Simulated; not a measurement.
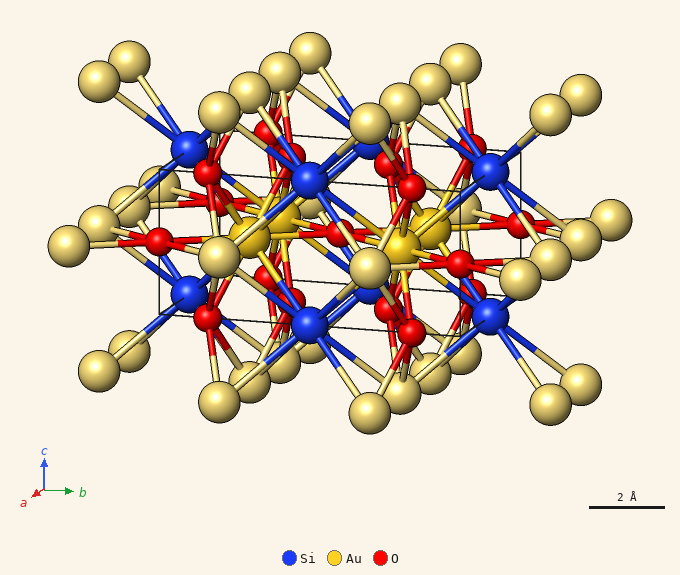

Figure 1. The structure as given in the input (ball-and-stick view of the cell 2 times as large as that of the calculation, set on its symmetry axes, seen slightly off an axis; neighbours outside the cell are drawn fainter). An atom can appear more than once, as a periodic image.

## Au₂SiO₃: geometry relaxation (part 1 of 3)

- system: Au₂SiO₃ (Cmmm, 6 atoms in the cell)
- method: DFT, PBEsol, plane waves, PAW, no spin polarisation

The structure was built on a prototype by a generator; it need not be a known phase.

Input:
```yaml
crystal:
  lattice:
    - [2.55488635, -4.27272238, 0.0]
    - [2.55488635, 4.27272238, 0.0]
    - [0.0, 0.0, 3.9948993]
  atoms:
    - { symbol: Si, position: [0.5, 0.5, 0.0] }
    - { symbol: Au, position: [0.0, 0.5, 0.5] }
    - { symbol: Au, position: [0.5, 0.0, 0.5] }
    - { symbol: O, position: [0.16106691, 0.83893309, 0.0] }
    - { symbol: O, position: [0.83893309, 0.16106691, 0.0] }
    - { symbol: O, position: [0.0, 0.0, 0.5] }
kpoints:
  mp_grid: { grid: [6, 6, 6] }
hamiltonian:
  xc: pbesol
scf:
  occupations: { method: fermi_dirac, width: 0.03 }
relax:
  f_tol: 0.01
  cell: {}
  max_steps: 120
```

Run as:
```bash
dft run input.yaml --threads 2 --pin off --max-ram 2211MiB --backend cpu --events-out ev --progress --plain --runs-dir out
```

Output:
```
Engine: dft, aarch64-unknown-linux-gnu
Pseudopotentials: kind: paw
Pseudopotential: Si, paw, valence charge 4, recommended cutoff 420 eV (normal), Si.paw
Pseudopotential: Au, paw, valence charge 19, recommended cutoff 420 eV (normal), Au.paw
Pseudopotential: O, paw, valence charge 6, recommended cutoff 420 eV (normal), O.paw
Functional definition: PBEsol
  exchange = pbesol_x
  correlation = pbesol_c
Crystal: 6 atoms, lattice volume = 87.219 Å³
Basis set: ecut = 420 eV, 1711 PW (Γ), exchange–correlation on 72×72×54 points (8 copies of the dense FFT grid, shifted against one another)
Bands: 36, of which v1, the nominal top of the filled ones, is band 30 counted from 1 (29 counted from 0)
Symmetry: 8 space group operations
Space group: Cmmm (ITA 65), of the structure as read, at distance tolerance 4.4e-5 Å
k-points: 52 of 216
Non-local potential: Si, projectors of the file, l = 0: 2, l = 1: 2, l = 2: 2
Non-local potential: Au, projectors of the file, l = 0: 3, l = 1: 2, l = 2: 2, l = 3: 1
Non-local potential: O, projectors of the file, l = 0: 2, l = 1: 2, l = 2: 1
PAW form: soft (Blöchl's): semilocal exchange-correlation on the pseudo side does not see the compensation charge
PAW frozen core: Si, regenerated for the run's functional, and the local potential with it (the file was generated under x = pbe(κ = 0.804, μ = 0.2195149727645171), c = pbe(β = 0.06672455060314922))
PAW frozen core: Au, regenerated for the run's functional, and the local potential with it (the file was generated under x = pbe(κ = 0.804, μ = 0.2195149727645171), c = pbe(β = 0.06672455060314922))
PAW frozen core: O, regenerated for the run's functional, and the local potential with it (the file was generated under x = pbe(κ = 0.804, μ = 0.2195149727645171), c = pbe(β = 0.06672455060314922))
PAW one-centre angular grid: Si, 110 points (default); XC on 64 Gauss nodes
PAW one-centre angular grid: Au, 590 points (default); XC on 64 Gauss nodes
PAW one-centre angular grid: O, 110 points (default); XC on 64 Gauss nodes
Initial density: superposition of atomic densities (neutral atoms: chi_scale 0, normalization atom), corrected by the library's trained network
Initial wavefunctions: pseudopotential atomic-orbital guess
Functional: x = pbesol(κ = 0.804, μ = 0.12345679012345678), c = pbesol(β = 0.046)
SCF iter   1: F=—  HF=-28304.768057 eV  |F-HF|=—  |Δ(HF+E_count)|=         —  Δρ=2.12e-2  dr2=2.87e-1  ethr=1.77e-3  ⟨swp⟩=6.5  Hψ=7228  notcnv=0
preconditioner: auto → Kerker (q_TF=auto, 2.563 Å⁻¹)  [metal: Δε(μ)=0.010 eV  Ē_g=7.354 eV  σ=0.030 eV  W_gap=0.08  n_scr=26 (ndim 8)  ℏωp=26.4 eV  f_vac=0.000  D(μ)=5.26/eV (n_scr^D=54)]
SCF iter   2: F=—  HF=-28304.725086 eV  |F-HF|=—  |Δ(HF+E_count)|=   4.30e-2  Δρ=9.77e-3  dr2=6.90e-2  ethr=4.78e-4  ⟨swp⟩=2.0  Hψ=2527  notcnv=0  defer=11
SCF iter   3: F=—  HF=-28304.711325 eV  |F-HF|=—  |Δ(HF+E_count)|=   1.38e-2  Δρ=1.25e-3  dr2=1.84e-3  ethr=1.15e-4  ⟨swp⟩=2.3  Hψ=2913  notcnv=0  defer=18
SCF iter   4: F=—  HF=-28304.711035 eV  |F-HF|=—  |Δ(HF+E_count)|=   2.90e-4  Δρ=2.94e-4  dr2=1.80e-4  ethr=3.07e-6  ⟨swp⟩=1.9  Hψ=2210  notcnv=0  defer=20
SCF iter   5: F=—  HF=-28304.711004 eV  |F-HF|=—  |Δ(HF+E_count)|=   3.10e-5  Δρ=1.48e-4  dr2=2.13e-5  ethr=2.99e-7  ⟨swp⟩=2.4  Hψ=2791  notcnv=0  defer=20
SCF iter   6: F=—  HF=-28304.711045 eV  |F-HF|=—  |Δ(HF+E_count)|=   4.06e-5  Δρ=4.88e-5  dr2=3.18e-6  ethr=3.55e-8  ⟨swp⟩=2.6  Hψ=2820  notcnv=0  defer=20
SCF iter   7: F=—  HF=-28304.711045 eV  |F-HF|=—  |Δ(HF+E_count)|=   2.82e-7  Δρ=1.44e-5  dr2=1.94e-7  ethr=5.29e-9  ⟨swp⟩=1.2  Hψ=1917  notcnv=0  defer=20
SCF iter   8: F=-28304.711045 eV  HF=-28304.711045 eV  |F-HF|=8.63e-9  |Δ(HF+E_count)|=   2.66e-8  Δρ=3.19e-6  dr2=1.32e-8  ethr=1.67e-10  ⟨swp⟩=4.1  Hψ=6176  notcnv=0
SCF 1 converged in 8 iterations: F = -28304.711045 eV  dr2 = 1.32e-8
  greatest PAW one-centre occupation: 1.001 electrons in one spin orbital (limit 2), on the Au atom at site 2 (counted from 0), in its partial waves of l = 0
relax step   1: F+E_penalty+E_count = -28304.71104468 eV  Δ(F+E_penalty+E_count) = +0.000e0 eV  max|allowed force component| = 1.154e0 eV/Å  Δτ_max = 0.0000 Å  P = -11.173 GPa  Ω = 87.219 Å³  (8 SCF iters, dr2 threshold 1.00e-7 eV, accepted)
Crystal: 6 atoms, lattice volume = 79.927 Å³
Basis set: ecut = 420 eV, 1565 PW (Γ), exchange–correlation on 72×72×54 points (8 copies of the dense FFT grid, shifted against one another)
Initial density: handed on by an earlier stage of this run
Initial wavefunctions: those handed on with the density
iter 1 solved again at ethr=1.13e-3 eV; its pass at ethr=3.10e-3 eV (dr2=6.77e-1 eV) is discarded
SCF iter   1: F=—  HF=-28305.669591 eV  |F-HF|=—  |Δ(HF+E_count)|=         —  Δρ=3.17e-2  dr2=6.79e-1  ethr=1.13e-3  ⟨swp⟩=1.0  Hψ=8984  notcnv=0
preconditioner: auto → Kerker (q_TF=auto, 2.601 Å⁻¹)  [metal: Δε(μ)=0.002 eV  Ē_g=7.889 eV  σ=0.030 eV  W_gap=0.02  n_scr=22 (ndim 8)  ℏωp=27.6 eV  f_vac=0.000  D(μ)=3.26/eV (n_scr^D=26)]
SCF iter   2: F=—  HF=-28305.584765 eV  |F-HF|=—  |Δ(HF+E_count)|=   8.48e-2  Δρ=1.42e-2  dr2=1.72e-1  ethr=1.13e-3  ⟨swp⟩=2.0  Hψ=1982  notcnv=0
SCF iter   3: F=—  HF=-28305.556432 eV  |F-HF|=—  |Δ(HF+E_count)|=   2.83e-2  Δρ=2.91e-3  dr2=7.34e-3  ethr=2.87e-4  ⟨swp⟩=2.0  Hψ=2296  notcnv=0  defer=9
SCF iter   4: F=—  HF=-28305.555051 eV  |F-HF|=—  |Δ(HF+E_count)|=   1.38e-3  Δρ=1.30e-3  dr2=9.82e-4  ethr=1.22e-5  ⟨swp⟩=2.5  Hψ=3116  notcnv=0  defer=10
SCF iter   5: F=—  HF=-28305.554894 eV  |F-HF|=—  |Δ(HF+E_count)|=   1.57e-4  Δρ=2.31e-4  dr2=6.30e-5  ethr=1.64e-6  ⟨swp⟩=1.1  Hψ=1891  notcnv=0  defer=10
SCF iter   6: F=—  HF=-28305.554876 eV  |F-HF|=—  |Δ(HF+E_count)|=   1.85e-5  Δρ=7.87e-5  dr2=4.79e-6  ethr=1.05e-7  ⟨swp⟩=2.1  Hψ=2514  notcnv=0  defer=10
SCF iter   7: F=-28305.554875 eV  HF=-28305.554875 eV  |F-HF|=3.13e-8  |Δ(HF+E_count)|=   3.67e-7  Δρ=1.24e-5  dr2=1.62e-7  ethr=1.00e-9  ⟨swp⟩=4.4  Hψ=6311  notcnv=0
SCF 2 converged in 7 iterations: F = -28305.554875 eV  dr2 = 1.62e-7
relax step   2: F+E_penalty+E_count = -28305.55487544 eV  Δ(F+E_penalty+E_count) = -8.438e-1 eV  max|allowed force component| = 1.330e0 eV/Å  Δτ_max = 0.1261 Å  P = -3.017 GPa  Ω = 79.927 Å³  energy of the carried Pulay correction = +2.239e-2 eV  (7 SCF iters, dr2 threshold 6.00e-7 eV, accepted)
[... from here on the SCF iterations and repeated set-up lines of each step are left out, up to the last step ...]
SCF 3 converged in 7 iterations: F = -28306.471222 eV  dr2 = 2.02e-7
relax step   3: F+E_penalty+E_count = -28306.47122229 eV  Δ(F+E_penalty+E_count) = -9.163e-1 eV  max|allowed force component| = 1.867e0 eV/Å  Δτ_max = 0.1910 Å  P = +1.506 GPa  Ω = 76.511 Å³  energy of the carried Pulay correction = +3.358e-2 eV  (7 SCF iters, dr2 threshold 6.00e-7 eV, accepted)
SCF 4 converged in 7 iterations: F = -28307.501559 eV  dr2 = 4.47e-7
relax step   4: F+E_penalty+E_count = -28307.50155917 eV  Δ(F+E_penalty+E_count) = -1.030e0 eV  max|allowed force component| = 2.304e0 eV/Å  Δτ_max = 0.1951 Å  P = +4.133 GPa  Ω = 74.949 Å³  energy of the carried Pulay correction = +3.884e-2 eV  (7 SCF iters, dr2 threshold 6.00e-7 eV, accepted)
SCF 5 converged in 8 iterations: F = -28308.831699 eV  dr2 = 4.31e-7
relax step   5: F+E_penalty+E_count = -28308.83169909 eV  Δ(F+E_penalty+E_count) = -1.330e0 eV  max|allowed force component| = 3.047e0 eV/Å  Δτ_max = 0.1950 Å  P = +5.057 GPa  Ω = 74.894 Å³  energy of the carried Pulay correction = +3.903e-2 eV  (8 SCF iters, dr2 threshold 6.00e-7 eV, accepted)
SCF 6 converged in 7 iterations: F = -28310.132108 eV  dr2 = 5.49e-8
relax step   6: F+E_penalty+E_count = -28310.13210763 eV  Δ(F+E_penalty+E_count) = -1.300e0 eV  max|allowed force component| = 6.886e-1 eV/Å  Δτ_max = 0.1954 Å  P = +17.400 GPa  Ω = 73.386 Å³  energy of the carried Pulay correction = +4.422e-2 eV  (7 SCF iters, dr2 threshold 6.00e-7 eV, accepted)
SCF 7 converged in 6 iterations: F = -28310.734809 eV  dr2 = 1.82e-7
relax step   7: F+E_penalty+E_count = -28310.73480856 eV  Δ(F+E_penalty+E_count) = -6.027e-1 eV  max|allowed force component| = 1.886e0 eV/Å  Δτ_max = 0.0876 Å  P = +11.997 GPa  Ω = 78.923 Å³  energy of the carried Pulay correction = +2.563e-2 eV  (6 SCF iters, dr2 threshold 6.00e-7 eV, accepted)
SCF 8 converged in 6 iterations: F = -28310.988289 eV  dr2 = 3.18e-7
relax step   8: F+E_penalty+E_count = -28310.98828891 eV  Δ(F+E_penalty+E_count) = -2.535e-1 eV  max|allowed force component| = 1.433e0 eV/Å  Δτ_max = 0.0566 Å  P = -4.163 GPa  Ω = 85.476 Å³  energy of the carried Pulay correction = +5.181e-3 eV  (6 SCF iters, dr2 threshold 6.00e-7 eV, accepted)
SCF 9 converged in 6 iterations: F = -28311.295612 eV  dr2 = 1.40e-7
relax step   9: F+E_penalty+E_count = -28311.29561222 eV  Δ(F+E_penalty+E_count) = -3.073e-1 eV  max|allowed force component| = 4.147e-1 eV/Å  Δτ_max = 0.0158 Å  P = -2.578 GPa  Ω = 85.911 Å³  energy of the carried Pulay correction = +3.877e-3 eV  (6 SCF iters, dr2 threshold 6.00e-7 eV, accepted)
SCF 10 converged in 8 iterations: F = -28311.472393 eV  dr2 = 1.05e-7
relax step  10: F+E_penalty+E_count = -28311.47239329 eV  Δ(F+E_penalty+E_count) = -1.768e-1 eV  max|allowed force component| = 8.632e-1 eV/Å  Δτ_max = 0.0543 Å  P = +1.290 GPa  Ω = 84.392 Å³  energy of the carried Pulay correction = +8.455e-3 eV  (8 SCF iters, dr2 threshold 6.00e-7 eV, accepted)
SCF 11 converged in 7 iterations: F = -28311.505096 eV  dr2 = 2.85e-7
relax step  11: F+E_penalty+E_count = -28311.50509574 eV  Δ(F+E_penalty+E_count) = -3.270e-2 eV  max|allowed force component| = 7.030e-2 eV/Å  Δτ_max = 0.0654 Å  P = -0.166 GPa  Ω = 83.798 Å³  energy of the carried Pulay correction = +1.027e-2 eV  (7 SCF iters, dr2 threshold 6.00e-7 eV, accepted)
SCF 12 converged in 5 iterations: F = -28311.507827 eV  dr2 = 3.62e-8
relax step  12: F+E_penalty+E_count = -28311.50782690 eV  Δ(F+E_penalty+E_count) = -2.731e-3 eV  max|allowed force component| = 3.261e-2 eV/Å  Δτ_max = 0.0116 Å  P = +0.129 GPa  Ω = 83.538 Å³  energy of the carried Pulay correction = +1.107e-2 eV  (5 SCF iters, dr2 threshold 6.00e-7 eV, accepted)
SCF 13 converged in 5 iterations: F = -28311.508667 eV  dr2 = 6.28e-8
relax step  13: F+E_penalty+E_count = -28311.50866696 eV  Δ(F+E_penalty+E_count) = -8.401e-4 eV  max|allowed force component| = 2.383e-4 eV/Å  Δτ_max = 0.0081 Å  P = -0.054 GPa  Ω = 83.467 Å³  energy of the carried Pulay correction = +1.128e-2 eV  (5 SCF iters, dr2 threshold 3.46e-7 eV, accepted)
SCF 14 converged in 5 iterations: F = -28311.508948 eV  dr2 = 1.27e-9
relax step  14: F+E_penalty+E_count = -28311.50894767 eV  Δ(F+E_penalty+E_count) = -2.807e-4 eV  max|allowed force component| = 1.383e-3 eV/Å  Δτ_max = 0.0033 Å  P = +0.000 GPa  Ω = 83.391 Å³  energy of the carried Pulay correction = +1.152e-2 eV  (5 SCF iters, dr2 threshold 3.08e-8 eV, accepted)
SCF 15 converged in 8 iterations: F = -28311.809827 eV  dr2 = 2.20e-11
relax step  15: F+E_penalty+E_count = -28311.80982663 eV  Δ(F+E_penalty+E_count) = -3.009e-1 eV  max|allowed force component| = 9.131e-3 eV/Å  Δτ_max = 0.0000 Å  P = +3.982 GPa  Ω = 83.391 Å³  stress off target by 7.90e0 GPa  SCF on the basis re-selected at this cell (its energy is not comparable with the rows above)  (8 SCF iters)
SCF 16 converged in 7 iterations: F = -28311.948799 eV  dr2 = 1.35e-8
relax step  16: F+E_penalty+E_count = -28311.94879875 eV  Δ(F+E_penalty+E_count) = -1.390e-1 eV  max|allowed force component| = 1.291e-1 eV/Å  Δτ_max = 0.0301 Å  P = -0.338 GPa  Ω = 87.825 Å³  energy of the carried Pulay correction = -1.435e-2 eV  (7 SCF iters, dr2 threshold 6.00e-7 eV, accepted)
SCF 17 converged in 6 iterations: F = -28311.997475 eV  dr2 = 1.84e-7
relax step  17: F+E_penalty+E_count = -28311.99747454 eV  Δ(F+E_penalty+E_count) = -4.868e-2 eV  max|allowed force component| = 5.909e-1 eV/Å  Δτ_max = 0.1363 Å  P = +2.534 GPa  Ω = 87.206 Å³  energy of the carried Pulay correction = -1.520e-2 eV  (6 SCF iters, dr2 threshold 6.00e-7 eV, accepted)
SCF 18 converged in 7 iterations: F = -28312.025882 eV  dr2 = 4.39e-8
relax step  18: F+E_penalty+E_count = -28312.02588237 eV  Δ(F+E_penalty+E_count) = -2.841e-2 eV  max|allowed force component| = 2.662e-1 eV/Å  Δτ_max = 0.0443 Å  P = -0.538 GPa  Ω = 89.196 Å³  energy of the carried Pulay correction = -2.054e-2 eV  (7 SCF iters, dr2 threshold 6.00e-7 eV, accepted)
SCF 19 converged in 5 iterations: F = -28312.028280 eV  dr2 = 1.53e-7
relax step  19: F+E_penalty+E_count = -28312.02828002 eV  Δ(F+E_penalty+E_count) = -2.398e-3 eV  max|allowed force component| = 7.081e-2 eV/Å  Δτ_max = 0.0077 Å  P = +0.079 GPa  Ω = 89.050 Å³  energy of the carried Pulay correction = -2.007e-2 eV  (5 SCF iters, dr2 threshold 6.00e-7 eV, accepted)
SCF 20 converged in 4 iterations: F = -28312.028694 eV  dr2 = 2.00e-7
relax step  20: F+E_penalty+E_count = -28312.02869423 eV  Δ(F+E_penalty+E_count) = -4.142e-4 eV  max|allowed force component| = 2.439e-3 eV/Å  Δτ_max = 0.0044 Å  P = -0.014 GPa  Ω = 88.961 Å³  energy of the carried Pulay correction = -1.981e-2 eV  (4 SCF iters, dr2 threshold 3.13e-7 eV, accepted)
SCF 21 converged in 8 iterations: F = -28312.092247 eV  dr2 = 6.19e-12
relax step  21: F+E_penalty+E_count = -28312.09224707 eV  Δ(F+E_penalty+E_count) = -6.355e-2 eV  max|allowed force component| = 3.816e-3 eV/Å  Δτ_max = 0.0000 Å  P = +0.926 GPa  Ω = 88.961 Å³  stress off target by 2.00e0 GPa  SCF on the basis re-selected at this cell (its energy is not comparable with the rows above)  (8 SCF iters)
SCF 22 converged in 5 iterations: F = -28312.103675 eV  dr2 = 3.89e-7
relax step  22: F+E_penalty+E_count = -28312.10367517 eV  Δ(F+E_penalty+E_count) = -1.143e-2 eV  max|allowed force component| = 2.330e-3 eV/Å  Δτ_max = 0.0113 Å  P = +0.596 GPa  Ω = 90.375 Å³  energy of the carried Pulay correction = -5.146e-3 eV  (5 SCF iters, dr2 threshold 6.00e-7 eV, accepted)
SCF 23 converged in 6 iterations: F = -28312.102016 eV  dr2 = 1.08e-8
```

Run time: the PBEsol relaxation behind this (6 atoms in its input) needed 2.1 min of wall time on 2 threads of Arm Neoverse V2, with a peak memory of 0.45 GiB. The host was shared with other jobs. The program was a development build.
